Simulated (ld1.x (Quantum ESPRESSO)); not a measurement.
**Se: pseudopotential generation**

System: selenium (Se, Z = 34), core [Ar] 3d10, reference valence 4s2 4p4, valence charge 6.
Method: TM potential, PBE, scalar-relativistic, made with ld1.x (Quantum ESPRESSO) 7.5.

Log:
```
     Program LD1 v.7.5
     --------------------------- All-electron run ----------------------------

     Se
     scalar relativistic calculation

     atomic number is 34.00
     dft =PBE   lsd =0 sic =0 latt =0  beta=0.20 tr2=1.0E-14
     Exchange-correlation= PBE
                           (   1   4   3   4   0   0   0)
     mesh =1211 r(mesh) =  99.34906 a.u. xmin = -7.00 dx = 0.01250
     1 Ry =  13.60569312 eV, c = 137.03599908

     n l     nl                  e(Ry)          e(Ha)          e(eV)
     1 0     1S 1( 2.00)      -919.1109      -459.5554    -12505.1404
     2 0     2S 1( 2.00)      -118.1270       -59.0635     -1607.1992
     2 1     2P 1( 6.00)      -103.8987       -51.9494     -1413.6139
     3 0     3S 1( 2.00)       -15.6929        -7.8465      -213.5132
     3 1     3P 1( 6.00)       -11.2438        -5.6219      -152.9802
     3 2     3D 1(10.00)        -3.9046        -1.9523       -53.1252
     4 0     4S 1( 2.00)        -1.2706        -0.6353       -17.2871
     4 1     4P 1( 4.00)        -0.4786        -0.2393        -6.5114

     final scf error:  7.2E-15 reached in  37 iterations

     Etot =   -4859.930912 Ry,   -2429.965456 Ha,  -66122.728588 eV

     Ekin =    4959.210068 Ry,    2479.605034 Ha,   67473.490323 eV
     Encl =  -11716.142983 Ry,   -5858.071491 Ha, -159406.246009 eV
     Eh   =    2072.608841 Ry,    1036.304420 Ha,   28199.279851 eV
     Exc  =    -175.606838 Ry,     -87.803419 Ha,   -2389.252753 eV

     normalization and overlap integrals

     s(1S/1S) =  1.000000  <r> =   0.0441  <r2> =    0.0026  r(max) =   0.0287
     s(2S/2S) =  1.000000  <r> =   0.1959  <r2> =    0.0453  r(max) =   0.1651
     s(2P/2P) =  1.000000  <r> =   0.1711  <r2> =    0.0359  r(max) =   0.1318
     s(3S/3S) =  1.000000  <r> =   0.5740  <r2> =    0.3794  r(max) =   0.5021
     s(3P/3P) =  1.000000  <r> =   0.5896  <r2> =    0.4078  r(max) =   0.5021
     s(3D/3D) =  1.000000  <r> =   0.6306  <r2> =    0.4978  r(max) =   0.4544
     s(4S/4S) =  1.000000  <r> =   1.7954  <r2> =    3.7077  r(max) =   1.5085
     s(4P/4P) =  1.000000  <r> =   2.3024  <r2> =    6.2781  r(max) =   1.8196

     ------------------------ End of All-electron run ------------------------

     --------------------- Generating NC pseudopotential ---------------------

      Generating local pot.: lloc=0, matching radius rcloc =   1.4500

      Wfc   4P  rcut= 1.251  Using Troullier-Martins method

     ------------------- End of pseudopotential generation -------------------

     --------------------------- All-electron run ----------------------------

     Se
     scalar relativistic calculation

     atomic number is 34.00
     dft =PBE   lsd =0 sic =0 latt =0  beta=0.20 tr2=1.0E-14
     Exchange-correlation= PBE
                           (   1   4   3   4   0   0   0)
     mesh =1211 r(mesh) =  99.34906 a.u. xmin = -7.00 dx = 0.01250
     1 Ry =  13.60569312 eV, c = 137.03599908

     n l     nl                  e(Ry)          e(Ha)          e(eV)
     1 0     1S 1( 2.00)      -919.1109      -459.5554    -12505.1404
     2 0     2S 1( 2.00)      -118.1270       -59.0635     -1607.1992
     2 1     2P 1( 6.00)      -103.8987       -51.9494     -1413.6139
     3 0     3S 1( 2.00)       -15.6929        -7.8465      -213.5132
     3 1     3P 1( 6.00)       -11.2438        -5.6219      -152.9802
     3 2     3D 1(10.00)        -3.9046        -1.9523       -53.1252
     4 0     4S 1( 2.00)        -1.2706        -0.6353       -17.2871
     4 1     4P 1( 4.00)        -0.4786        -0.2393        -6.5114

     final scf error:  7.2E-15 reached in  37 iterations

     Etot =   -4859.930912 Ry,   -2429.965456 Ha,  -66122.728588 eV

     Ekin =    4959.210068 Ry,    2479.605034 Ha,   67473.490323 eV
     Encl =  -11716.142983 Ry,   -5858.071491 Ha, -159406.246009 eV
     Eh   =    2072.608841 Ry,    1036.304420 Ha,   28199.279851 eV
     Exc  =    -175.606838 Ry,     -87.803419 Ha,   -2389.252753 eV

     normalization and overlap integrals

     s(1S/1S) =  1.000000  <r> =   0.0441  <r2> =    0.0026  r(max) =   0.0287
     s(2S/2S) =  1.000000  <r> =   0.1959  <r2> =    0.0453  r(max) =   0.1651
     s(2P/2P) =  1.000000  <r> =   0.1711  <r2> =    0.0359  r(max) =   0.1318
     s(3S/3S) =  1.000000  <r> =   0.5740  <r2> =    0.3794  r(max) =   0.5021
     s(3P/3P) =  1.000000  <r> =   0.5896  <r2> =    0.4078  r(max) =   0.5021
     s(3D/3D) =  1.000000  <r> =   0.6306  <r2> =    0.4978  r(max) =   0.4544
     s(4S/4S) =  1.000000  <r> =   1.7954  <r2> =    3.7077  r(max) =   1.5085
     s(4P/4P) =  1.000000  <r> =   2.3024  <r2> =    6.2781  r(max) =   1.8196

     ------------------------ End of All-electron run ------------------------

     Computing logarithmic derivative in   1.59585
     Computing logarithmic derivative in   1.59585
     Computing the partial wave expansion
       no projector for channel:   0
     R is outside the sphere for l=    1 j= 0.00

     ---------------------- Testing the pseudopotential ----------------------

     Se
     scalar relativistic calculation

     atomic number is 34.00   valence charge is  6.00
     dft =PBE   lsd =0 sic =0 latt =0  beta=0.20 tr2=1.0E-14
     mesh =1211 r(mesh) =  99.34906 xmin = -7.00 dx = 0.01250

     n l     nl             e AE (Ry)        e PS (Ry)    De AE-PS (Ry)
     1 0     4S   1( 2.00)       -1.27058       -1.27059        0.00001
     2 1     4P   1( 4.00)       -0.47858       -0.47856       -0.00002

     eps = 6.7E-16  iter = 21

     Etot =   -4859.930912 Ry,   -2429.965456 Ha,  -66122.728588 eV
     Etotps =   -18.637162 Ry,      -9.318581 Ha,    -253.571508 eV

     Ekin =       6.455613 Ry,       3.227806 Ha,      87.833086 eV
     Encl =     -35.936689 Ry,     -17.968345 Ha,    -488.943568 eV
     Ehrt =      15.307209 Ry,       7.653605 Ha,     208.265189 eV
     Ecxc =      -3.836479 Ry,      -1.918239 Ha,     -52.197952 eV
     Epseu=      -0.626816 Ry,      -0.313408 Ha,      -8.528263 eV

     ---------------------- End of pseudopotential test ----------------------
```

Output of the test run (extracts):
```
     ---------------------- Testing the pseudopotential ----------------------

     Se
     scalar relativistic calculation

     atomic number is 34.00   valence charge is  6.00
     dft =PBE   lsd =0 sic =0 latt =0  beta=0.20 tr2=1.0E-14
     mesh =1211 r(mesh) =  99.34906 xmin = -7.00 dx = 0.01250

     n l     nl             e AE (Ry)        e PS (Ry)    De AE-PS (Ry)
     1 0     4S   1( 2.00)       -1.27058       -1.27059        0.00001
     2 1     4P   1( 4.00)       -0.47858       -0.47856       -0.00002

     eps = 6.5E-16  iter = 21

     Etot =   -4859.930912 Ry,   -2429.965456 Ha,  -66122.728588 eV
     Etotps =   -18.637162 Ry,      -9.318581 Ha,    -253.571508 eV

     Ekin =       6.455613 Ry,       3.227806 Ha,      87.833086 eV
     Encl =     -35.936689 Ry,     -17.968345 Ha,    -488.943568 eV
     Ehrt =      15.307209 Ry,       7.653605 Ha,     208.265189 eV
     Ecxc =      -3.836479 Ry,      -1.918239 Ha,     -52.197952 eV
     Epseu=      -0.626816 Ry,      -0.313408 Ha,      -8.528263 eV

     ---------------------- End of pseudopotential test ----------------------

     ---------------------- Testing the pseudopotential ----------------------

     Se
     scalar relativistic calculation

     atomic number is 34.00   valence charge is  6.00
     dft =PBE   lsd =0 sic =0 latt =0  beta=0.20 tr2=1.0E-14
     mesh =1211 r(mesh) =  99.34906 xmin = -7.00 dx = 0.01250

     n l     nl             e AE (Ry)        e PS (Ry)    De AE-PS (Ry)
     1 0     4S   1( 2.00)       -1.97407       -1.97527        0.00120
     2 1     4P   1( 3.00)       -1.13236       -1.13297        0.00062

     eps = 4.5E-15  iter = 23

     Etot =   -4859.133820 Ry,   -2429.566910 Ha,  -66111.883602 eV
     Etotps =   -17.839707 Ry,      -8.919854 Ha,    -242.721580 eV
     dEtot_ae =       0.797092 Ry
     dEtot_ps =       0.797455 Ry,   Delta E=      -0.000363 Ry

     Ekin =       5.879146 Ry,       2.939573 Ha,      79.989853 eV
     Encl =     -31.385538 Ry,     -15.692769 Ha,    -427.021994 eV
     Ehrt =      11.443155 Ry,       5.721578 Ha,     155.692058 eV
     Ecxc =      -3.263662 Ry,      -1.631831 Ha,     -44.404380 eV
     Epseu=      -0.512809 Ry,      -0.256404 Ha,      -6.977117 eV

     ---------------------- End of pseudopotential test ----------------------

     ---------------------- Testing the pseudopotential ----------------------

     Se
     scalar relativistic calculation

     atomic number is 34.00   valence charge is  6.00
     dft =PBE   lsd =0 sic =0 latt =0  beta=0.20 tr2=1.0E-14
     mesh =1211 r(mesh) =  99.34906 xmin = -7.00 dx = 0.01250

     n l     nl             e AE (Ry)        e PS (Ry)    De AE-PS (Ry)
     1 0     4S   1( 2.00)       -2.76610       -2.76920        0.00310
     2 1     4P   1( 2.00)       -1.87154       -1.87327        0.00173

     eps = 4.3E-15  iter = 21

     Etot =   -4857.638255 Ry,   -2428.819128 Ha,  -66091.535400 eV
     Etotps =   -16.342743 Ry,      -8.171372 Ha,    -222.354348 eV
     dEtot_ae =       2.292657 Ry
     dEtot_ps =       2.294419 Ry,   Delta E=      -0.001762 Ry

     Ekin =       4.964375 Ry,       2.482187 Ha,      67.543761 eV
     Encl =     -26.150613 Ry,     -13.075307 Ha,    -355.797217 eV
     Ehrt =       7.816331 Ry,       3.908166 Ha,     106.346603 eV
     Ecxc =      -2.613596 Ry,      -1.306798 Ha,     -35.559783 eV
     Epseu=      -0.359240 Ry,      -0.179620 Ha,      -4.887713 eV

     ---------------------- End of pseudopotential test ----------------------

     ---------------------- Testing the pseudopotential ----------------------

     Se
     scalar relativistic calculation

     atomic number is 34.00   valence charge is  6.00
     dft =PBE   lsd =0 sic =0 latt =0  beta=0.20 tr2=1.0E-14
     mesh =1211 r(mesh) =  99.34906 xmin = -7.00 dx = 0.01250

     n l     nl             e AE (Ry)        e PS (Ry)    De AE-PS (Ry)
     1 0     4S   1( 2.00)       -3.62504       -3.62951        0.00447
     2 1     4P   1( 1.00)       -2.67637       -2.67804        0.00167

     eps = 1.7E-15  iter = 19

     Etot =   -4855.369484 Ry,   -2427.684742 Ha,  -66060.667194 eV
     Etotps =   -14.071678 Ry,      -7.035839 Ha,    -191.454926 eV
     dEtot_ae =       4.561428 Ry
     dEtot_ps =       4.565485 Ry,   Delta E=      -0.004056 Ry

     Ekin =       3.731593 Ry,       1.865796 Ha,      50.770903 eV
     Encl =     -20.379470 Ry,     -10.189735 Ha,    -277.276816 eV
     Ehrt =       4.689179 Ry,       2.344590 Ha,      63.799535 eV
     Ecxc =      -1.926406 Ry,      -0.963203 Ha,     -26.210090 eV
     Epseu=      -0.186573 Ry,      -0.093287 Ha,      -2.538458 eV

     ---------------------- End of pseudopotential test ----------------------

     ---------------------- Testing the pseudopotential ----------------------

     Se
     scalar relativistic calculation

     atomic number is 34.00   valence charge is  6.00
     dft =PBE   lsd =0 sic =0 latt =0  beta=0.20 tr2=1.0E-14
     mesh =1211 r(mesh) =  99.34906 xmin = -7.00 dx = 0.01250

     n l     nl             e AE (Ry)        e PS (Ry)    De AE-PS (Ry)
     1 0     4S   1( 0.00)       -1.38798       -1.38359       -0.00439
     2 1     4P   1( 6.00)       -0.56637       -0.56695        0.00058

     eps = 5.2E-15  iter = 16

     Etot =   -4858.316587 Ry,   -2429.158293 Ha,  -66100.764575 eV
     Etotps =   -17.027073 Ry,      -8.513536 Ha,    -231.665126 eV
     dEtot_ae =       1.614325 Ry
     dEtot_ps =       1.610089 Ry,   Delta E=       0.004236 Ry

     Ekin =       7.624622 Ry,       3.812311 Ha,     103.738265 eV
     Encl =     -34.809490 Ry,     -17.404745 Ha,    -473.607233 eV
     Ehrt =      14.711247 Ry,       7.355623 Ha,     200.156712 eV
     Ecxc =      -3.705180 Ry,      -1.852590 Ha,     -50.411549 eV
     Epseu=      -0.848271 Ry,      -0.424136 Ha,     -11.541322 eV

     ---------------------- End of pseudopotential test ----------------------

     ---------------------- Testing the pseudopotential ----------------------

     Se
     scalar relativistic calculation

     atomic number is 34.00   valence charge is  6.00
     dft =PBE   lsd =0 sic =0 latt =0  beta=0.20 tr2=1.0E-14
     mesh =1211 r(mesh) =  99.34906 xmin = -7.00 dx = 0.01250

     n l     nl             e AE (Ry)        e PS (Ry)    De AE-PS (Ry)
     1 0     4S   1( 1.00)       -2.03685       -2.03617       -0.00067
     2 1     4P   1( 4.00)       -1.18268       -1.18374        0.00106

     eps = 9.8E-15  iter = 24

     Etot =   -4858.285861 Ry,   -2429.142930 Ha,  -66100.346523 eV
     Etotps =   -16.992226 Ry,      -8.496113 Ha,    -231.191012 eV
     dEtot_ae =       1.645051 Ry
     dEtot_ps =       1.644936 Ry,   Delta E=       0.000115 Ry

     Ekin =       6.484681 Ry,       3.242340 Ha,      88.228578 eV
     Encl =     -30.799198 Ry,     -15.399599 Ha,    -419.044437 eV
     Ehrt =      11.151261 Ry,       5.575630 Ha,     151.720634 eV
     Ecxc =      -3.185517 Ry,      -1.592758 Ha,     -43.341161 eV
     Epseu=      -0.643453 Ry,      -0.321727 Ha,      -8.754626 eV

     ---------------------- End of pseudopotential test ----------------------

     ---------------------- Testing the pseudopotential ----------------------

     Se
     scalar relativistic calculation

     atomic number is 34.00   valence charge is  6.00
     dft =PBE   lsd =0 sic =0 latt =0  beta=0.20 tr2=1.0E-14
     mesh =1211 r(mesh) =  99.34906 xmin = -7.00 dx = 0.01250

     n l     nl             e AE (Ry)        e PS (Ry)    De AE-PS (Ry)
     1 0     4S   1( 2.00)       -1.60936       -1.60986        0.00049
     2 1     4P   1( 3.50)       -0.79310       -0.79331        0.00021

     eps = 1.4E-15  iter = 21

     Etot =   -4859.614169 Ry,   -2429.807084 Ha,  -66118.419074 eV
     Etotps =   -18.320328 Ry,      -9.160164 Ha,    -249.260759 eV
     dEtot_ae =       0.316743 Ry
     dEtot_ps =       0.316834 Ry,   Delta E=      -0.000091 Ry

     Ekin =       6.210950 Ry,       3.105475 Ha,      84.504278 eV
     Encl =     -33.759353 Ry,     -16.879677 Ha,    -459.319402 eV
     Ehrt =      13.366864 Ry,       6.683432 Ha,     181.865455 eV
     Ecxc =      -3.562734 Ry,      -1.781367 Ha,     -48.473459 eV
     Epseu=      -0.576055 Ry,      -0.288028 Ha,      -7.837632 eV

     ---------------------- End of pseudopotential test ----------------------

     ---------------------- Testing the pseudopotential ----------------------

     Se
     scalar relativistic calculation

     atomic number is 34.00   valence charge is  6.00
     dft =PBE   lsd =0 sic =0 latt =0  beta=0.20 tr2=1.0E-14
     mesh =1211 r(mesh) =  99.34906 xmin = -7.00 dx = 0.01250

     n l     nl             e AE (Ry)        e PS (Ry)    De AE-PS (Ry)
     1 0     4S   1( 2.00)       -1.08231       -1.08213       -0.00018
     2 1     4P   1( 4.30)       -0.30396       -0.30388       -0.00008

     eps = 7.5E-16  iter = 21

     Etot =   -4860.047981 Ry,   -2430.023990 Ha,  -66124.321392 eV
     Etotps =   -18.754234 Ry,      -9.377117 Ha,    -255.164355 eV
     dEtot_ae =      -0.117069 Ry
     dEtot_ps =      -0.117072 Ry,   Delta E=       0.000003 Ry

     Ekin =       6.559536 Ry,       3.279768 Ha,      89.247034 eV
     Encl =     -37.132055 Ry,     -18.566028 Ha,    -505.207348 eV
     Ehrt =      16.453707 Ry,       8.226854 Ha,     223.864092 eV
     Ecxc =      -3.985072 Ry,      -1.992536 Ha,     -54.219661 eV
     Epseu=      -0.650351 Ry,      -0.325175 Ha,      -8.848472 eV

     ---------------------- End of pseudopotential test ----------------------
```

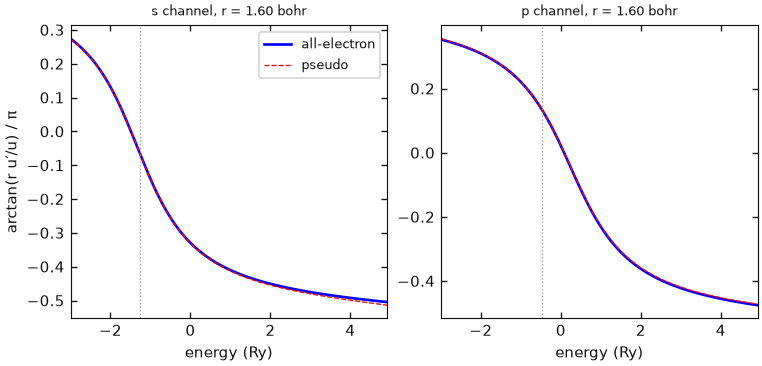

Figure 1. Unwrapped phase arctan(r u′/u) in units of π against energy, all-electron (solid) and pseudo (dashed); the pseudo phase is matched to the all-electron one at the reference energy. Here u = r R(r). The dotted line marks the reference energy of the channel.

- Ghost states: the plot shows none: the two phases stay within 0.03 rad of each other in all channels drawn. The separate test gives: ghost state below the valence levels: p at -77.5 eV. The bound ghosts lie below the range of the plot.
- Poles, where the radial function vanishes at the test radius: s: all-electron at 4.6 Ry, pseudo at 4.1 Ry; p: all-electron at no energy in the range, pseudo at no energy in the range.

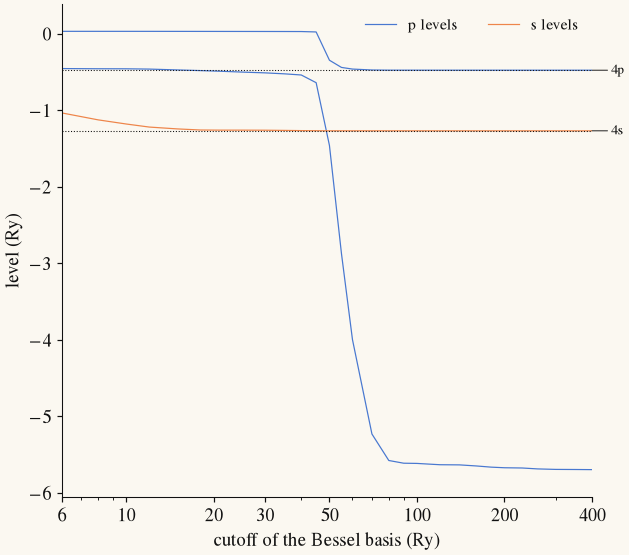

Figure 2. The pseudo-atom Hamiltonian at the reference potential is diagonalised in spherical Bessel functions (20 bohr box) up to the cutoff. Curves: the lowest levels of each channel that holds a bound state. Dotted lines: the all-electron valence levels.

- Ghost states: ghost state below the valence levels: p at -77.5 eV. A ghost is a state of the pseudo-atom that lies below a valence level of its channel, or is bound in a channel without one, and matches no all-electron valence level; bound levels above the valence ones can be real empty states. In Ry: p -5.70.
- Onset of the ghost: the lowest p curve lies clearly below the lowest valence level of its channel from about 45 Ry on and ends at -5.70 Ry. A test at a low cutoff would miss it.
- All-electron valence levels: 4p: -0.48 Ry; 4s: -1.27 Ry.

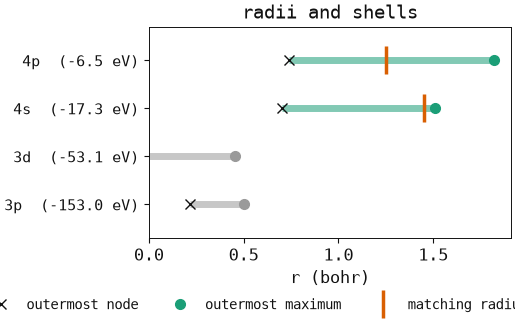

Figure 3. Outer shells of the all-electron reference atom: each bar runs from the outermost node (or the nucleus) to the outermost maximum of u(r); the tick is the radius chosen for the pseudo-wave. Shells without a tick have no pseudo-wave of their own. Levels, nodes and maxima are from ld1.x, scalar-relativistic.

- Radii against the shells: 4s: 1.45 bohr, between node and maximum; 4p: 1.25 bohr, between node and maximum.

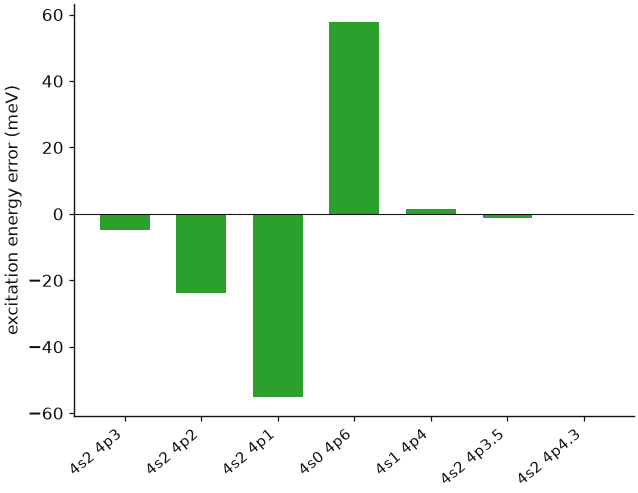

Figure 4. Errors, all-electron minus pseudo, of the energies of valence configurations relative to the unpolarised reference 4s2 4p4.

- Worst configuration: 4s0 4p6 (neutral): the error is +58 meV on an all-electron energy of +21.96 eV relative to the reference, or 0.26 %.
- Configurations within 10 meV and within 50 meV: 4 and 5 of 7. The potential isn't sound: its ghost test gives ghost state below the valence levels: p at -77.5 eV.

Input file:
```
 &input
   title='Se', zed=34., rel=1, dft='PBE', iswitch=3,
   config='[Ar] 3d10 4s2 4p4',
   nld=2, rlderiv=1.60, eminld=-3.0, emaxld=5.0, deld=0.02
 /
 &inputp
   pseudotype=2, tm=.true., lloc=0,
   nlcc=.false.,
   file_pseudopw='Se.UPF', file_wfcaegen='ae.wfc', file_wfcncgen='nc.wfc', file_beta='beta', file_chi='chi'
 /
2
4P  2  1   4.00   0.00  1.25  1.25  0.0
4S  1  0   2.00   0.00  1.45  1.45  0.0
 &test
   configts(1)='4s2 4p4'
 /
```

Input of the test run:
```
 &input
   title='Se', zed=34., rel=1, dft='PBE', iswitch=2,
   config='[Ar] 3d10 4s2 4p4'
 /
 &test
   file_pseudo='Se.UPF', nconf=8,
   configts(1)='4s2 4p4',
   configts(2)='4s2 4p3',
   configts(3)='4s2 4p2',
   configts(4)='4s2 4p1',
   configts(5)='4s0 4p6',
   configts(6)='4s1 4p4',
   configts(7)='4s2 4p3.5',
   configts(8)='4s2 4p4.3'
 /
```

Launched with:
```bash
ld1.x < Se.in > Se.out
```

Key numbers:

- outcome: generated, with a ghost state
- cutoffs needed: 80 Ry and 160 Ry (the cutoffs, on a coarse ladder, from which the occupation-weighted sum of valence levels, in a spherical-Bessel basis at the reference potential, stays within 10 and 1 mRy of its value at 400 Ry); ghost states and empty shells don't enter this sum
- ghost test: ghost state below the valence levels: p at -77.5 eV (spherical-Bessel basis up to 400 Ry, 20 bohr box)
- largest excitation error: +58 meV (all-electron minus pseudo) for 4s0 4p6, out of 7 test configurations
- range over which the phases arctan(r u′/u) at the test radius agree within 0.05 rad (a looser test near the poles than one of phase shifts): s: over the whole range computed; p: over the whole range computed
- hardware: 1 CPU thread, shared host
- wall time: 1.7 s

Remarks:

The potential has a bound ghost state, so it can't be used as it stands.
